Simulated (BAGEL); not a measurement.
**CH5AlS (SMILES C[S][AlH2]): HF/6-31G(d) (density fitting with qzvpp-jkfit, spherical functions)**

Aim: the vertical electron affinity of CH5AlS at HF/6-31G* (density fitting with qzvpp-jkfit, spherical functions), from 2 runs. 

The results are computed with BAGEL 1.2.2.

## Step 1: The molecule

The species is CH5AlS (8 atoms), meant as a singlet with charge 0. As SMILES, `C[S][AlH2]`. The coordinates come from a PBE0-D4/def2-TZVP relaxation.

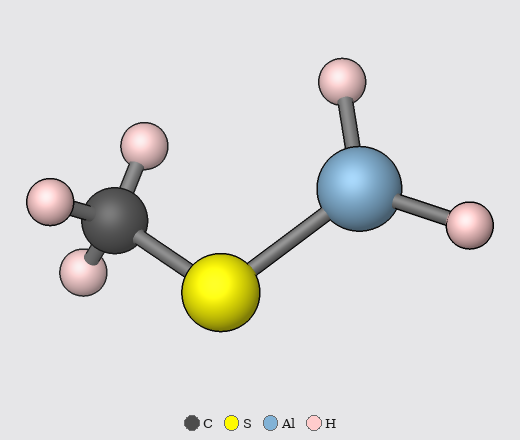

Viewed from a chosen angle; carbon dark grey, sulfur yellow, aluminium light blue, hydrogen pink.

## Step 2: The energy at HF/6-31G(d) (density fitting with qzvpp-jkfit, spherical functions)

input.json reads:

```json
{ "bagel": [

{
  "title": "molecule",
  "basis": "6-31gs.json",
  "df_basis": "qzvpp-jkfit",
  "angstrom": "true",
  "geometry": [
    { "atom": "C", "xyz": [      -0.724600,       1.053200,      -0.503600 ] },
    { "atom": "S", "xyz": [      -1.089900,      -0.442800,       0.469800 ] },
    { "atom": "Al", "xyz": [       0.859700,      -1.372400,       0.651800 ] },
    { "atom": "H", "xyz": [      -1.303700,       1.020900,      -1.425600 ] },
    { "atom": "H", "xyz": [       0.334900,       1.125300,      -0.747500 ] },
    { "atom": "H", "xyz": [      -1.020100,       1.927600,       0.074700 ] },
    { "atom": "H", "xyz": [       2.088300,      -0.637300,      -0.027600 ] },
    { "atom": "H", "xyz": [       0.947600,      -2.731800,       1.452200 ] }
  ]
},

{
  "title": "hf"
},

{
  "title": "print",
  "file": "orbitals.molden",
  "orbitals": "true"
}

]}
```

The basis set 6-31G* is read from a file made from the Basis Set Exchange's data (not shown).

The run is started by

```console
$ BAGEL_NUM_THREADS=1 BAGEL input.json > input.out
```

Standard output:

```text
* using 1 threads per process

  ===============================================================
  ===============================================================

  *** Geometry ***

  { "atom" : "C", "xyz" : [     -1.369296,      1.990260,     -0.951666 ] },
  { "atom" : "S", "xyz" : [     -2.059613,     -0.836771,      0.887793 ] },
  { "atom" : "Al", "xyz" : [      1.624598,     -2.593460,      1.231723 ] },
  { "atom" : "H", "xyz" : [     -2.463636,      1.929221,     -2.693994 ] },
  { "atom" : "H", "xyz" : [      0.632869,      2.126509,     -1.412570 ] },
  { "atom" : "H", "xyz" : [     -1.927710,      3.642636,      0.141163 ] },
  { "atom" : "H", "xyz" : [      3.946315,     -1.204322,     -0.052156 ] },
  { "atom" : "H", "xyz" : [      1.790704,     -5.162354,      2.744260 ] },

  Number of auxiliary basis functions:      421

  Since a DF basis is specified, we compute 2- and 3-index integrals:
    o Being stored without compression. Storage requirement is 0.012 GB

  Number of basis functions:       60
  Number of electrons      :       40

    * METHOD: MOLECULE                             0.13

  *** RHF ***

  === Nuclear Repulsion ===
   134.5723507519

      * DIIS with orbital gradients will be used.

  === RHF iteration (6-31gs.json) ===
      0       -680.16595029          0.01047759           0.03
      1       -680.21097905          0.00320619           0.02
      2       -680.21517529          0.00133057           0.02
      3       -680.21583853          0.00015970           0.02
      4       -680.21585454          0.00004923           0.03
      5       -680.21585627          0.00001462           0.02
      6       -680.21585643          0.00000415           0.02
      7       -680.21585644          0.00000111           0.02
      8       -680.21585644          0.00000033           0.03
      9       -680.21585644          0.00000010           0.03
     10       -680.21585644          0.00000003           0.03
     11       -680.21585644          0.00000001           0.02
    * SCF iteration converged.

    * Permanent dipole moment:
           (   -0.501550,    -0.349325,     0.308250) a.u.

    * METHOD: HF                                   0.40

    * METHOD: PRINT                                0.01

  ===============================================================
```

Run time: 0.7 s. Hardware: 1 thread of Arm Neoverse V2, shared host; peak memory 0.081 GiB.

## Step 3: The doublet anion at the same level

hf.json reads:

```json
{ "bagel" : [

{
  "title" : "molecule",
  "basis" : "6-31gs.json",
  "df_basis" : "qzvpp-jkfit",
  "angstrom" : true,
  "geometry" : [
    { "atom" : "C", "xyz" : [   -0.724600,    1.053200,   -0.503600 ] },
    { "atom" : "S", "xyz" : [   -1.089900,   -0.442800,    0.469800 ] },
    { "atom" : "Al", "xyz" : [    0.859700,   -1.372400,    0.651800 ] },
    { "atom" : "H", "xyz" : [   -1.303700,    1.020900,   -1.425600 ] },
    { "atom" : "H", "xyz" : [    0.334900,    1.125300,   -0.747500 ] },
    { "atom" : "H", "xyz" : [   -1.020100,    1.927600,    0.074700 ] },
    { "atom" : "H", "xyz" : [    2.088300,   -0.637300,   -0.027600 ] },
    { "atom" : "H", "xyz" : [    0.947600,   -2.731800,    1.452200 ] }
  ]
},
{
  "title" : "uhf",
  "charge" : -1,
  "nopen" : 1
},
{
  "title" : "print",
  "file" : "orbitals.molden",
  "orbitals" : true
}

]}
```

The basis set 6-31G* is read from a file made from the Basis Set Exchange's data (not shown).

The run is started by

```console
$ BAGEL_NUM_THREADS=1 BAGEL hf.json > hf.out
```

Standard output:

```text
* using 1 threads per process

  ===============================================================
  ===============================================================

  *** Geometry ***

  { "atom" : "C", "xyz" : [     -1.369296,      1.990260,     -0.951666 ] },
  { "atom" : "S", "xyz" : [     -2.059613,     -0.836771,      0.887793 ] },
  { "atom" : "Al", "xyz" : [      1.624598,     -2.593460,      1.231723 ] },
  { "atom" : "H", "xyz" : [     -2.463636,      1.929221,     -2.693994 ] },
  { "atom" : "H", "xyz" : [      0.632869,      2.126509,     -1.412570 ] },
  { "atom" : "H", "xyz" : [     -1.927710,      3.642636,      0.141163 ] },
  { "atom" : "H", "xyz" : [      3.946315,     -1.204322,     -0.052156 ] },
  { "atom" : "H", "xyz" : [      1.790704,     -5.162354,      2.744260 ] },

  Number of auxiliary basis functions:      421

  Since a DF basis is specified, we compute 2- and 3-index integrals:
    o Being stored without compression. Storage requirement is 0.012 GB

  Number of basis functions:       60
  Number of electrons      :       40

    * METHOD: MOLECULE                             0.13

  *** Open-shell HF ***

  === Nuclear Repulsion ===
   134.5723507519

      * DIIS with orbital gradients will be used.

  === UHF iteration (6-31gs.json) ===
      0       -680.11941363          0.02171326           0.05
      1       -680.17441957          0.00643001           0.05
      2       -680.17927432          0.00235968           0.05
      3       -680.17994236          0.00078529           0.05
      4       -680.18011223          0.00016024           0.05
      5       -680.18014073          0.00005492           0.05
      6       -680.18015760          0.00001597           0.05
      7       -680.18016174          0.00000704           0.05
      8       -680.18016325          0.00000369           0.05
      9       -680.18016382          0.00000113           0.05
     10       -680.18016387          0.00000038           0.05
     11       -680.18016387          0.00000012           0.05
     12       -680.18016387          0.00000006           0.05
     13       -680.18016387          0.00000003           0.05
     14       -680.18016387          0.00000001           0.05
     15       -680.18016387          0.00000001           0.05
    * SCF iteration converged.

    * S^2 (UHF) is 0.7649

    * Permanent dipole moment:
           (    1.285186,    -1.733477,     0.795397) a.u.

    * METHOD: UHF                                  0.93

    * METHOD: PRINT                                0.01

  ===============================================================
```

Run time: 1.2 s. Hardware: 1 thread of Arm Neoverse V2, shared host; peak memory 0.081 GiB.

## Step 4: Summary of results

Level: HF/6-31G* (density fitting with qzvpp-jkfit, spherical functions).

```
                                         quantity          value
                     singlet CH5AlS: total energy  -680.21586 Eh
                    singlet CH5AlS: dipole moment         1.74 D
                      singlet CH5AlS: HOMO energy       -9.76 eV
                      singlet CH5AlS: LUMO energy        1.35 eV
                    singlet CH5AlS: HOMO–LUMO gap       11.11 eV
                      doublet anion: total energy  -680.18016 Eh
                              doublet anion: ⟨S²⟩          0.765
vertical electron affinity (to the doublet anion)      -0.971 eV
```

What this shows: The anion lies 0.97 eV (22.4 kcal/mol) above the neutral: the electron isn't bound at this level, and such a value depends on the basis. Without diffuse functions anions come out too high. Hartree–Fock misses the correlation that binds many anions.
